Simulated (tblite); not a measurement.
Run report: C2H9BO2SSi, geometry relaxation (part 1 of 4)

System: C2H9BO2SSi.
Method: GFN2-xTB geometry optimisation, gas phase (tblite 0.8.0).

It belongs to a series of runs on one base structure; here: H on B replaced by SSiH3.

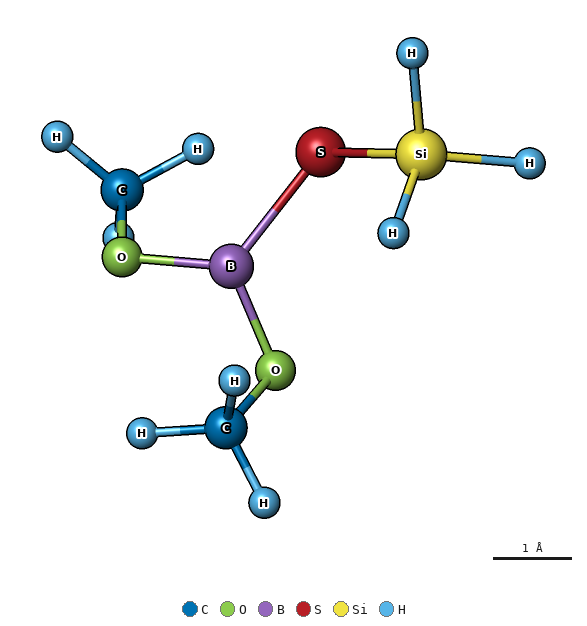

*The structure as given in the input (ball-and-stick view, seen at a tilt).*

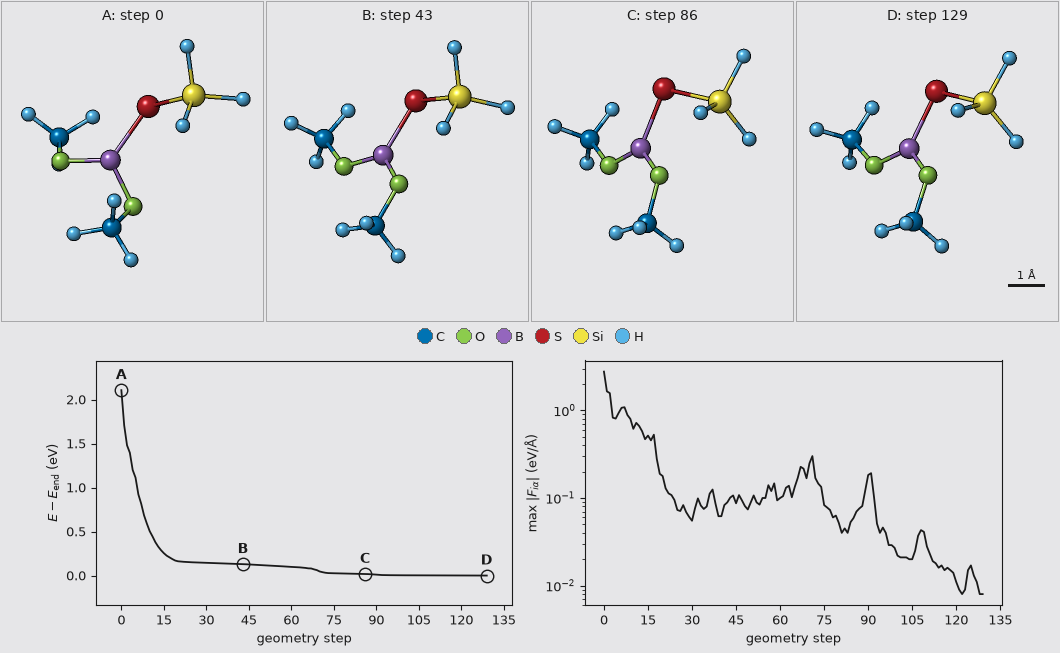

*Frames of the relaxation (ball-and-stick view, seen at a tilt) above the curves, on which the letters mark them (steps are counted from 0).*

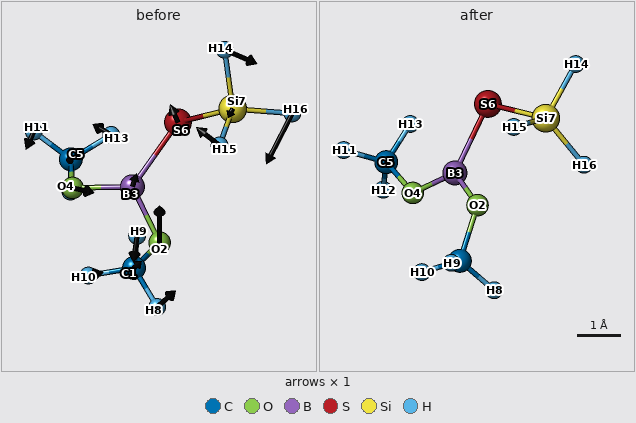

*Before (left) and after (right) the relaxation, at one scale (ball-and-stick view, seen at a tilt). The black arrows give the displacements, at true length.*

The energy falls by 2.107 eV in 129 geometry steps. The largest force component goes from 2.8 to 0.008 eV/Å. The largest move after the best rigid fit is that of H16, 1.36 Å. Largest moves by element: H 1.36 Å, O 1.27 Å, S 0.48 Å, B 0.34 Å, C 0.27 Å, Si 0.26 Å. Distances before and after: B3–O4 1.481 → 1.345 Å, O2–B3 1.468 → 1.358 Å, B3–S6 1.873 → 1.807 Å, C1–H10 1.127 → 1.090 Å. Among the angles that change: C1–O2–B3 103.7° → 124.5°, B3–O4–C5 106.4° → 124.8°, B3–S6–Si7 112.2° → 94.8°. (Atoms are counted from 1 in the order of the input.)

The input that produced these results follows, with the program's output.

## Input file
```
{"job": {"kind": "relax", "xc": "GFN2-xTB", "basis": "xTB"}, "charge": 0, "multiplicity": 1}
C     -1.077900    -2.039300     0.421900
O     -0.738700    -1.082900    -0.560800
B     -0.425500     0.120800     0.218500
O     -1.600400     0.783900     0.830300
C     -1.695900     2.035600     0.237300
S      1.154200     1.055300    -0.152700
Si     2.897300    -0.113100     0.246600
H     -1.167000    -3.001600    -0.081400
H     -0.252800    -2.006300     1.172800
H     -2.046200    -1.682300     0.874500
H     -1.904100     2.758400     1.028400
H     -2.473600     1.972200    -0.545700
H     -0.719900     2.235600    -0.264400
H      3.782800     0.679800     1.124700
H      2.605500    -1.352700     0.957100
H      3.654700    -0.354300    -0.983800
```

The first line tells a small driver script what to run in tblite; the rest is the geometry in Å.

Run as:
```bash
OMP_NUM_THREADS=1 python <driver script> task.json out
```

## Output
```
step      E/eV     max force
  0    -633.20161    3.548
  1    -633.60211    1.944
  2    -633.82828    1.685
  3    -633.91322    1.067
  4    -634.10887    0.884
  5    -634.19517    1.073
  6    -634.38566    1.345
  7    -634.49135    1.131
  8    -634.62331    1.105
  9    -634.71766    1.029
 10    -634.80355    0.671
 11    -634.86353    0.925
 12    -634.92875    0.848
 13    -634.97906    0.835
 14    -635.01986    0.638
 15    -635.05401    0.629
 16    -635.08217    0.505
 17    -635.10152    0.553
 18    -635.12096    0.339
 19    -635.13774    0.266
 20    -635.14610    0.203
 21    -635.14968    0.139
 22    -635.15199    0.135
 23    -635.15420    0.126
 24    -635.15615    0.099
 25    -635.15757    0.084
 26    -635.15870    0.080
 27    -635.15993    0.088
 28    -635.16120    0.079
 29    -635.16221    0.073
 30    -635.16303    0.067
 31    -635.16391    0.079
 32    -635.16495    0.099
 33    -635.16604    0.084
 34    -635.16718    0.081
 35    -635.16855    0.097
 36    -635.17030    0.124
 37    -635.17200    0.126
 38    -635.17317    0.092
 39    -635.17394    0.075
 40    -635.17464    0.071
 41    -635.17568    0.096
 42    -635.17704    0.100
 43    -635.17854    0.101
 44    -635.18006    0.115
 45    -635.18178    0.120
 46    -635.18387    0.143
 47    -635.18607    0.134
 48    -635.18787    0.110
 49    -635.18924    0.103
 50    -635.19056    0.098
 51    -635.19208    0.130
 52    -635.19377    0.105
 53    -635.19549    0.114
 54    -635.19739    0.128
 55    -635.19935    0.131
 56    -635.20148    0.148
 57    -635.20357    0.125
 58    -635.20597    0.158
 59    -635.20795    0.114
 60    -635.20987    0.121
 61    -635.21151    0.124
 62    -635.21331    0.133
 63    -635.21522    0.150
 64    -635.21784    0.134
 65    -635.22148    0.156
 66    -635.22645    0.210
 67    -635.22756    0.311
 68    -635.23784    0.219
 69    -635.24620    0.196
 70    -635.26176    0.317
 71    -635.26974    0.309
 72    -635.27627    0.185
 73    -635.28015    0.153
 74    -635.28056    0.186
 75    -635.28211    0.084
 76    -635.28284    0.079
 77    -635.28412    0.075
 78    -635.28513    0.067
 79    -635.28588    0.072
 80    -635.28657    0.063
 81    -635.28712    0.050
 82    -635.28749    0.046
 83    -635.28784    0.044
 84    -635.28831    0.068
 85    -635.28904    0.080
 86    -635.29012    0.086
 87    -635.29149    0.097
 88    -635.29316    0.094
 89    -635.29524    0.126
 90    -635.29781    0.190
 91    -635.30044    0.195
 92    -635.30241    0.103
 93    -635.30331    0.064
 94    -635.30372    0.055
 95    -635.30409    0.060
 96    -635.30455    0.043
 97    -635.30484    0.037
 98    -635.30504    0.030
 99    -635.30515    0.028
100    -635.30525    0.023
101    -635.30537    0.023
102    -635.30550    0.024
103    -635.30563    0.024
104    -635.30574    0.022
105    -635.30586    0.022
106    -635.30601    0.027
107    -635.30621    0.038
108    -635.30651    0.047
109    -635.30685    0.049
110    -635.30715    0.036
111    -635.30732    0.025
112    -635.30741    0.019
113    -635.30747    0.020
114    -635.30755    0.020
115    -635.30763    0.021
116    -635.30770    0.021
117    -635.30776    0.019
118    -635.30783    0.017
119    -635.30789    0.016
120    -635.30794    0.015
121    -635.30797    0.012
122    -635.30799    0.011
123    -635.30802    0.013
124    -635.30805    0.016
125    -635.30810    0.020
126    -635.30816    0.017
127    -635.30820    0.014
128    -635.30823    0.012
129    -635.30825    0.009
```

## Trajectory as extended XYZ (Å, eV, eV/Å), 50 of the 130 frames kept, from step=0 to step=129
```
16
Properties=species:S:1:pos:R:3:forces:R:3 step=0 energy=-633.20161
C    -1.0779   -2.0393    0.4219   -0.5350   0.3850   0.5010
O    -0.7387   -1.0829   -0.5608    1.4880   1.9170   1.7470
B    -0.4255    0.1208    0.2185   -2.0500  -0.2000  -1.5810
O    -1.6004    0.7839    0.8303    2.7710  -2.0540  -0.8330
C    -1.6959    2.0356    0.2373    0.1910   0.6940  -0.4910
S     1.1542    1.0553   -0.1527   -0.7500  -0.3440   0.3380
Si    2.8973   -0.1131    0.2466    0.8040  -0.2830   0.2190
H    -1.1670   -3.0016   -0.0814   -0.0370   0.0440   0.2340
H    -0.2528   -2.0063    1.1728   -0.7720  -0.6880  -0.1530
H    -2.0462   -1.6823    0.8745    0.7590  -0.7580  -0.0770
H    -1.9041    2.7584    1.0284   -0.1490   0.1830  -0.3070
H    -2.4736    1.9722   -0.5457    0.1290   0.3590   0.3860
H    -0.7199    2.2356   -0.2644   -0.9620   0.7360   0.2530
H     3.7828    0.6798    1.1247   -0.3910  -0.0020  -0.1610
H     2.6055   -1.3527    0.9571   -0.1940   0.0000  -0.0900
H     3.6547   -0.3543   -0.9838   -0.2990   0.0110   0.0140
16
Properties=species:S:1:pos:R:3:forces:R:3 step=3 energy=-633.91322
C    -1.0879   -2.0301    0.4305    0.0900  -0.1960   0.0120
O    -0.6652   -1.0399   -0.4848    0.6740  -0.8270   0.0190
B    -0.4858    0.1321    0.1372    0.7560   0.4210  -0.6180
O    -1.4994    0.7382    0.7862   -0.2480   0.6250  -0.1480
C    -1.6894    2.0420    0.2359   -0.0300  -0.0310   0.1780
S     1.1303    1.0352   -0.1362    0.1910  -0.0430   0.0230
Si    2.9200   -0.1228    0.2542   -0.2000  -0.0590  -0.0190
H    -1.1696   -2.9909   -0.0714   -0.0620   0.0640  -0.1030
H    -0.2922   -2.0484    1.1752   -0.2320  -0.5750   0.4060
H    -2.0255   -1.7166    0.8791   -0.1940  -0.1820   0.1690
H    -1.9132    2.7626    1.0160   -0.1430  -0.0540   0.0850
H    -2.4720    1.9879   -0.5248   -0.1230   0.0680   0.2130
H    -0.7564    2.2860   -0.2596   -0.0750   0.7550  -0.1160
H     3.7648    0.6846    1.1206   -0.1320   0.1670   0.0550
H     2.5941   -1.3558    0.9530   -0.1320  -0.0940  -0.0340
H     3.6399   -0.3552   -0.9875   -0.1410  -0.0400  -0.1210
16
Properties=species:S:1:pos:R:3:forces:R:3 step=5 energy=-634.19517
C    -1.0850   -2.0444    0.4409   -0.0400  -0.2840   0.3660
O    -0.5479   -1.1002   -0.4386    0.3770   0.5830   0.1060
B    -0.4426    0.1764    0.0273   -0.1630  -0.9360   0.4980
O    -1.4636    0.7702    0.7445    0.4850  -0.5550  -0.6220
C    -1.6881    2.0524    0.2474   -0.0330   0.7760  -0.3850
S     1.1402    1.0245   -0.1265    0.4820   0.6930  -0.3350
Si    2.9140   -0.1359    0.2568    0.0110  -0.1250  -0.0230
H    -1.1786   -2.9818   -0.0790   -0.1340  -0.3460  -0.2890
H    -0.3403   -2.1368    1.2224    0.0160  -0.4210   0.5430
H    -2.0330   -1.7552    0.8977   -0.0470   0.1720  -0.1860
H    -1.9350    2.7605    1.0211   -0.1760   0.0640   0.4710
H    -2.4857    2.0052   -0.4904   -0.2870   0.0810  -0.0660
H    -0.7884    2.3973   -0.2679   -0.0850   0.3950   0.0080
H     3.7385    0.7049    1.1232   -0.1920   0.0350  -0.0490
H     2.5729   -1.3682    0.9468   -0.0850  -0.0960  -0.0170
H     3.6151   -0.3601   -1.0022   -0.1310  -0.0360  -0.0200
16
Properties=species:S:1:pos:R:3:forces:R:3 step=8 energy=-634.62331
C    -1.0604   -2.1141    0.4938    0.0610  -0.0970  -0.1400
O    -0.3279   -1.1742   -0.3120   -0.3960  -0.4450   0.8850
B    -0.3496    0.1417   -0.0564    0.5000   0.6140   0.7710
O    -1.3671    0.7933    0.5662   -0.3650   0.3820  -0.4890
C    -1.6928    2.1516    0.2254   -0.1560  -0.4470   0.1320
S     1.2285    1.1105   -0.1726   -0.1220  -0.0650  -0.4220
Si    2.9010   -0.1665    0.2565   -0.1060   0.1870  -0.0590
H    -1.2116   -3.0040   -0.1274    0.0850   0.1290   0.1580
H    -0.4311   -2.3492    1.3660   -0.1330  -0.0900  -0.2480
H    -2.0402   -1.7815    0.8864    0.4860   0.3060  -0.4690
H    -1.9915    2.7484    1.1002    0.2190  -0.5050  -0.0490
H    -2.5515    2.0542   -0.4443    0.0360   0.3300  -0.0790
H    -0.8558    2.6422   -0.2796   -0.0980  -0.0720   0.0720
H     3.6643    0.7378    1.1177   -0.0040  -0.1820  -0.0440
H     2.5230   -1.4035    0.9328   -0.0340   0.0800  -0.0670
H     3.5551   -0.3777   -1.0293    0.0280  -0.1250   0.0500
16
Properties=species:S:1:pos:R:3:forces:R:3 step=11 energy=-634.86353
C    -1.0428   -2.1622    0.5191    0.0110   0.2730   0.0610
O    -0.2635   -1.2014   -0.1584    0.7210   0.5560   0.1620
B    -0.2611    0.1506    0.0301   -0.1220   0.1770  -0.0790
O    -1.3644    0.8172    0.4193   -0.2890  -0.2590   0.1770
C    -1.7107    2.1719    0.2104    0.0090  -0.0700  -0.1360
S     1.2632    1.1575   -0.2574   -0.2600  -0.4710  -0.0870
Si    2.8802   -0.1621    0.2444   -0.1210   0.0150  -0.1180
H    -1.2171   -3.0142   -0.1402    0.1740   0.0710  -0.0040
H    -0.4817   -2.4595    1.4116   -0.1340  -0.1940  -0.0520
H    -1.9959   -1.7422    0.8201   -0.2470   0.1040   0.0920
H    -1.9906    2.6787    1.1446    0.1660  -0.3780  -0.0680
H    -2.5856    2.1215   -0.4430    0.0080   0.3310  -0.0480
H    -0.8997    2.7340   -0.2717   -0.1180  -0.1710   0.0860
H     3.6326    0.7285    1.1112    0.1600  -0.0740   0.0980
H     2.4966   -1.4060    0.9168   -0.0520   0.2090  -0.0940
H     3.5329   -0.4032   -1.0333    0.0940  -0.1200   0.0100
16
Properties=species:S:1:pos:R:3:forces:R:3 step=13 energy=-634.97906
C    -1.0297   -2.1601    0.5313    0.1740   0.3580   0.0710
O    -0.1670   -1.1813   -0.0349    0.3710   0.2180   0.1410
B    -0.2267    0.1852    0.0667   -0.5780  -0.5670  -0.2060
O    -1.3831    0.8130    0.3444   -0.1670  -0.4140   0.1480
C    -1.7217    2.1645    0.1964   -0.0750   0.1970  -0.1660
S     1.2546    1.1381   -0.3131    0.0900   0.1490  -0.0980
Si    2.8617   -0.1561    0.2284    0.1630  -0.0550  -0.0250
H    -1.2024   -3.0048   -0.1428    0.2450   0.3310  -0.2270
H    -0.5293   -2.5402    1.4257   -0.1290  -0.0160   0.0940
H    -1.9825   -1.7132    0.7870   -0.2220   0.0780   0.1390
H    -1.9736    2.6021    1.1594   -0.0110  -0.0880   0.2300
H    -2.6022    2.1924   -0.4447   -0.1180   0.0920  -0.0690
H    -0.9372    2.7727   -0.2592    0.1830  -0.1990  -0.0140
H     3.6273    0.7145    1.1146    0.0680  -0.0830   0.0000
H     2.4757   -1.3888    0.8991   -0.0990   0.0670  -0.0010
H     3.5284   -0.4291   -1.0346    0.1040  -0.0670  -0.0180
16
Properties=species:S:1:pos:R:3:forces:R:3 step=16 energy=-635.08217
C    -1.0097   -2.1139    0.5416   -0.1970  -0.2350   0.0710
O    -0.0902   -1.1516    0.0642   -0.1620  -0.4550   0.1100
B    -0.2671    0.1771    0.0717    0.1730   0.2850  -0.2250
O    -1.4430    0.7717    0.3286   -0.1220   0.1210  -0.2290
C    -1.7394    2.1504    0.1829   -0.0530  -0.1530   0.1680
S     1.2374    1.1209   -0.3586   -0.0280   0.1740   0.0110
Si    2.8665   -0.1499    0.2117   -0.0040   0.0220  -0.0260
H    -1.1517   -2.9406   -0.1656    0.1360   0.3970  -0.2810
H    -0.5702   -2.5678    1.4266   -0.0190   0.0600   0.3430
H    -1.9865   -1.6789    0.7787    0.2180   0.0460  -0.0310
H    -1.9534    2.5333    1.1789   -0.1280   0.1340   0.0700
H    -2.6174    2.2503   -0.4586   -0.0280  -0.0940   0.0750
H    -0.9296    2.7376   -0.2505    0.2090  -0.2270  -0.0180
H     3.6447    0.6887    1.1181    0.0210  -0.0060  -0.0510
H     2.4531   -1.3630    0.8885   -0.1010  -0.0530   0.0520
H     3.5489   -0.4554   -1.0347    0.0850  -0.0150  -0.0390
16
Properties=species:S:1:pos:R:3:forces:R:3 step=18 energy=-635.12096
C    -1.0072   -2.1113    0.5559   -0.0630  -0.1560   0.0760
O    -0.0699   -1.1605    0.1039   -0.1640   0.1540   0.0430
B    -0.2762    0.1713    0.0514    0.2340   0.2430  -0.0340
O    -1.4646    0.7589    0.3086    0.1470   0.0840  -0.2790
C    -1.7475    2.1469    0.1856    0.0590  -0.1600   0.0800
S     1.2354    1.1320   -0.3727   -0.0990  -0.0770   0.0890
Si    2.8708   -0.1501    0.2054   -0.1670   0.0000  -0.0490
H    -1.1255   -2.8932   -0.1944    0.0080   0.0760  -0.1880
H    -0.5904   -2.5763    1.4490   -0.0590  -0.0030   0.1940
H    -1.9792   -1.6665    0.7780    0.1070   0.0600  -0.0160
H    -1.9571    2.5200    1.1928   -0.0550   0.0640  -0.1320
H    -2.6275    2.2628   -0.4571    0.0920  -0.0750   0.1540
H    -0.9153    2.7175   -0.2486   -0.0590  -0.2710   0.1140
H     3.6496    0.6812    1.1159    0.0270   0.0230  -0.0500
H     2.4376   -1.3588    0.8882   -0.0520   0.0320  -0.0050
H     3.5595   -0.4650   -1.0383    0.0440   0.0060   0.0030
```

Cost: the GFN2-xTB geometry optimisation behind this (16 atoms in its input) took 2.8 s (wall time) on one thread of Intel Xeon at 2.5 GHz, with a peak memory of 0.18 GiB. The host was shared, so the time is rough.
